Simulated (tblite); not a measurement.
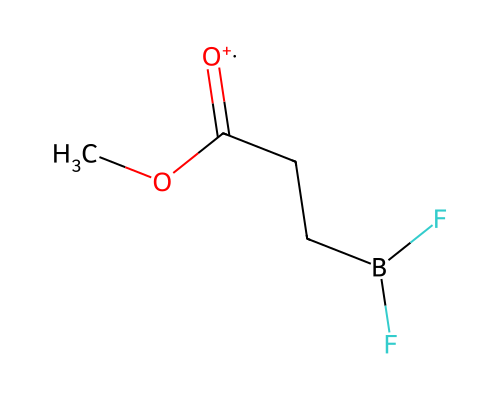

Figure made from data computed with tblite.

A structural formula. Charge +1, doublet.

**Give its SMILES.**

COC(=[O+])CCB(F)F

**Give the formula, hydrogens included.**

C4H7BF2O2, charge +1.

**An optimisation with GFN2-xTB gave a structure of which point group?**

C1. Other conformers may differ.

Cost: the GFN2-xTB harmonic vibrations run behind this (16 atoms in its input) needed 0.52 s (wall time) on one thread of AMD EPYC 7B13, with a peak memory of 0.18 GiB. The host was shared, so the time is rough.
